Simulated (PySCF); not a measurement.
# C$_{5}$H$_{6}$BNO$_{2}$: excited-state calculation

The run: excited-state calculation of C$_{5}$H$_{6}$BNO$_{2}$, SMILES BNCc1cc(=O)c1=O. Method and program: TDDFT CAM-B3LYP/def2-SVPD, vertical, gas phase, core orbitals frozen in the response (PySCF 2.14.0).

The geometry comes from this level: GFN2-xTB. It belongs to a series of runs on one base structure; here: NH inserted into a B-C bond.

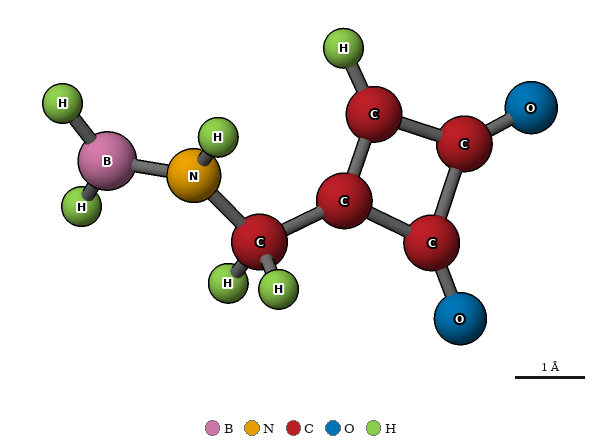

*The input geometry (ball-and-stick view, seen at a tilt).*

Bond lengths as drawn: B–H 1.17 Å, B–N 1.38 Å, C–C 1.36 to 1.55 Å, C–H 1.07 to 1.10 Å, C–N 1.44 Å, C–O 1.19 Å and H–N 1.01 Å.

Input file
```
{"job": {"kind": "uv", "xc": "CAM-B3LYP", "basis": "def2-SVPD", "nstates": 8, "ntriplets": 3}, "charge": 0, "multiplicity": 1}
B      2.704532    -0.421214     0.219393
N      1.535980     0.204651     0.601490
C      0.569128     0.839485    -0.260694
C     -0.766113     0.202988    -0.218944
C     -1.295021    -0.891518     0.391086
C     -2.653674    -0.677972    -0.163752
O     -3.711289    -1.227175    -0.099956
C     -2.069863     0.575253    -0.862663
O     -2.445373     1.450300    -1.580995
H      2.985207    -0.452168    -0.916519
H      3.379184    -0.900496     1.045035
H      1.263257     0.246878     1.573463
H      0.445003     1.904177    -0.007065
H      0.937973     0.802842    -1.292204
H     -0.883344    -1.648043     1.033447
```

The first line tells a small driver script what to run in PySCF; the rest is the geometry in Å.

Hardware: 1 CPU thread, shared host.

Launch command:
```bash
OMP_NUM_THREADS=1 python <driver script> task.json out
```

Log
```
coarse grid: 13472 points
cycle   1  E = -423.2940973801  dE =  1.899e+00  |g| = 1.148e+00  |ddm| = 7.893e+00
cycle   2  E = -422.4699948025  dE =  8.241e-01  |g| = 2.418e+00  |ddm| = 5.293e+00
cycle   3  E = -423.5798082381  dE = -1.110e+00  |g| = 1.008e-01  |ddm| = 3.855e+00
cycle   4  E = -423.5815102858  dE = -1.702e-03  |g| = 6.910e-02  |ddm| = 2.912e-01
cycle   5  E = -423.5825392115  dE = -1.029e-03  |g| = 1.858e-02  |ddm| = 1.276e-01
cycle   6  E = -423.5826240471  dE = -8.484e-05  |g| = 6.476e-03  |ddm| = 5.161e-02
cycle   7  E = -423.5826372781  dE = -1.323e-05  |g| = 2.234e-03  |ddm| = 2.324e-02
cycle   8  E = -423.5826389825  dE = -1.704e-06  |g| = 9.833e-04  |ddm| = 8.615e-03
final grid: 132888 points
cycle   9  E = -423.6716322232  dE = -3.495e-05  |g| = 4.023e-03  |ddm| = 1.176e-01
cycle  10  E = -423.6716282420  dE =  3.981e-06  |g| = 6.261e-03  |ddm| = 1.509e-02
cycle  11  E = -423.6716358504  dE = -7.608e-06  |g| = 7.051e-04  |ddm| = 8.034e-03
cycle  12  E = -423.6716359369  dE = -8.655e-08  |g| = 2.865e-04  |ddm| = 1.243e-03
cycle  13  E = -423.6716359524  dE = -1.543e-08  |g| = 1.025e-04  |ddm| = 5.785e-04
cycle  14  E = -423.6716359546  dE = -2.207e-09  |g| = 2.791e-05  |ddm| = 2.060e-04
cycle  15  E = -423.6716359547  dE = -1.621e-10  |g| = 8.910e-06  |ddm| = 6.797e-05
```

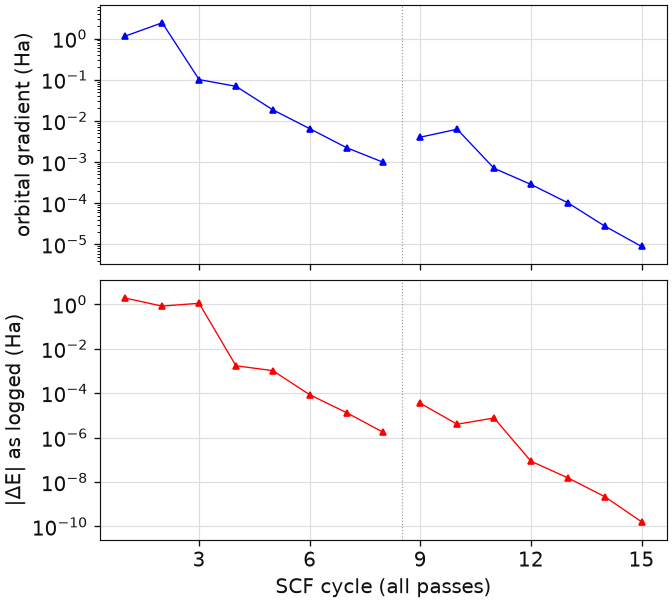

*Convergence of the self-consistent field: orbital gradient and size of the energy change against the SCF cycle. The dotted line marks the change from a coarse to the final integration grid.*

The first 8 cycles use a coarse grid, the final grid takes over at cycle 9, and the field converges after 15 cycles in all.

```
converged SCF energy = -423.6716359547

Static polarisability (au): isotropic 85.092, principal 58.303 87.157 109.816

Singlet excitations
state   eV       nm        f      main configurations
  1   3.5446    349.8   0.00005   H->L 0.67, H->L+1 0.28
  2   3.6994    335.1   0.00014   H->L+1 0.66, H->L 0.28
  3   5.6940    217.7   0.00014   H-3->L+1 0.43, H-4->L+1 0.13, H-2->L+1 0.12
  4   5.8265    212.8   0.01354   H-1->L 0.39, H-2->L 0.23, H-3->L 0.18
  5   6.1913    200.3   0.14791   H-1->L 0.55, H-2->L 0.26
  6   6.4239    193.0   0.20139   H-1->L+1 0.45, H-2->L+1 0.27, H-3->L 0.12
  7   6.5056    190.6   0.10986   H-2->L 0.38, H-3->L 0.29, H-1->L+1 0.14
  8   6.8383    181.3   0.02807   H->L+2 0.48, H->L+4 0.28, H->L+3 0.10

Triplet excitations (Tamm-Dancoff, eV): 3.0847 3.3016 3.9559
```

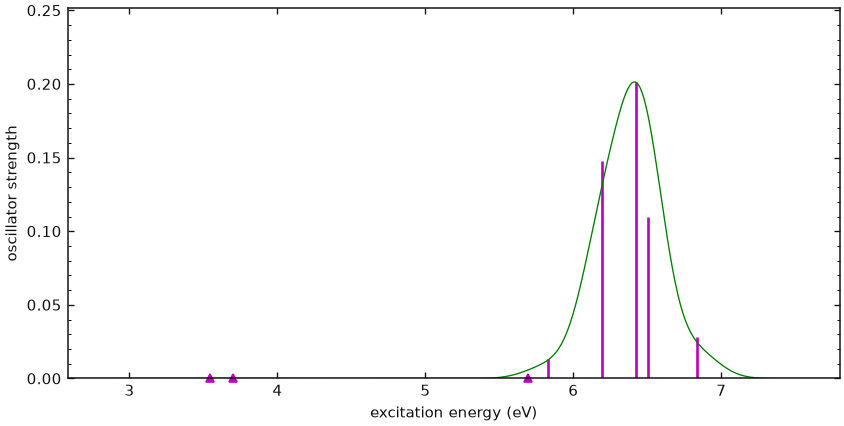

*Computed excitations as sticks (degenerate states added up, dark ones marked on the axis), with a Gaussian envelope of 0.35 eV full width at half maximum, scaled to the tallest.*

Of the 8 states the lowest lies at 3.54 eV (f = 0.000); the strongest line is at 6.42 eV, or 193 nm (f = 0.201).

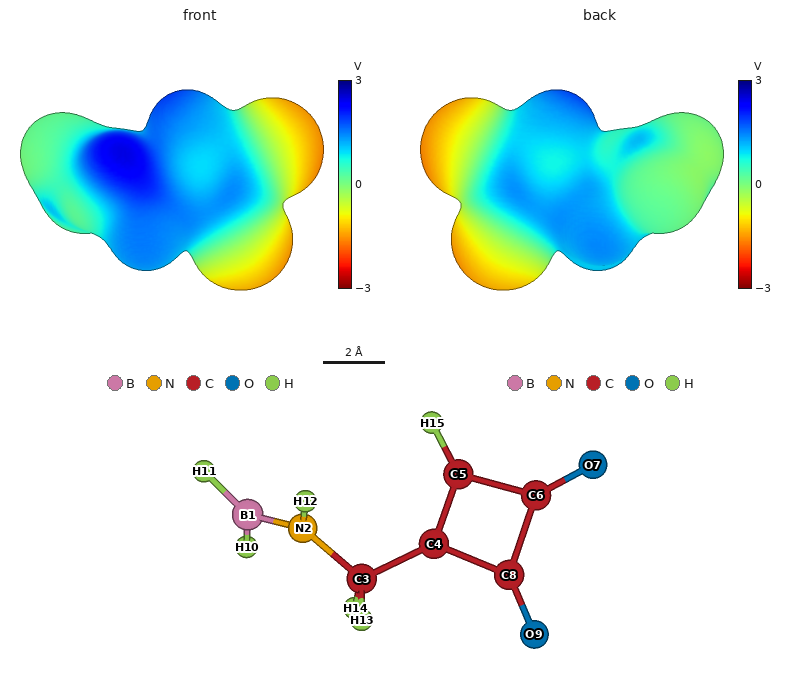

*The molecular electrostatic potential painted on the density surface at 0.002 e/bohr³, seen face on and from behind; the colour scale runs from red (negative) to blue (positive). The bare structure is drawn below in the same view.*

A positive charge is drawn to the negative regions and a negative charge to the positive ones.

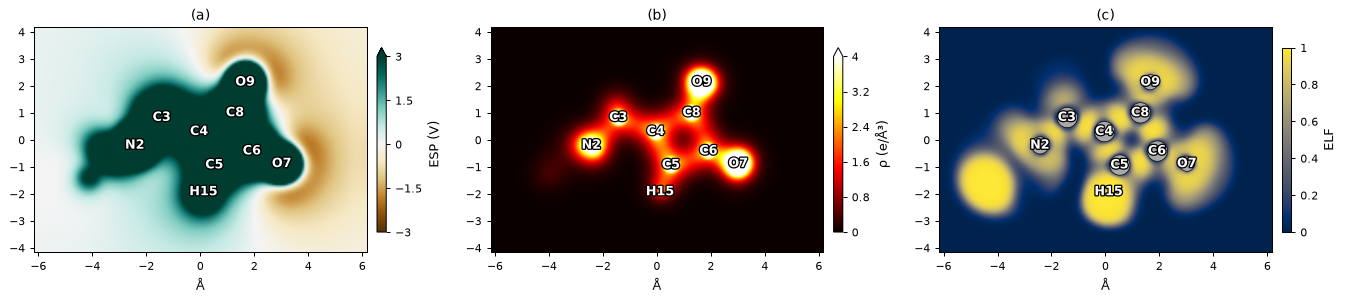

*(a) electrostatic potential; (b) electron density; (c) electron localisation function on the plane of atoms C5, C6 and O7. Grey discs, where drawn, cover atomic cores.*

C–O (1.19 Å): ρ is about 3.5 e/Å³ halfway; the ELF peaks at about 0.85 between the atoms (a double or triple bond). C–C (1.36 Å): ρ is about 2.2 e/Å³ halfway; the ELF peaks at about 0.95 between the atoms (a multiple bond by its length, whose ELF region spreads away from the axis). C–N (1.44 Å): ρ is about 2 e/Å³ halfway; the ELF peaks at about 0.95 between the atoms, which marks a covalent bond.

Key numbers

| quantity | value |
| --- | --- |
| outcome | converged |
| total energy | −423.671636 hartree |
| HOMO | −8.85 eV |
| LUMO | −1.25 eV |
| dipole moment | 4.40 D |
| mean polarisability | 85.09 a.u. |
| lowest singlet excitation | 3.54 eV |
| wall time | 80 s |
| peak memory | 1.1 GiB |

Hardware used: one thread of Arm Neoverse V1. The machine was shared with other jobs.
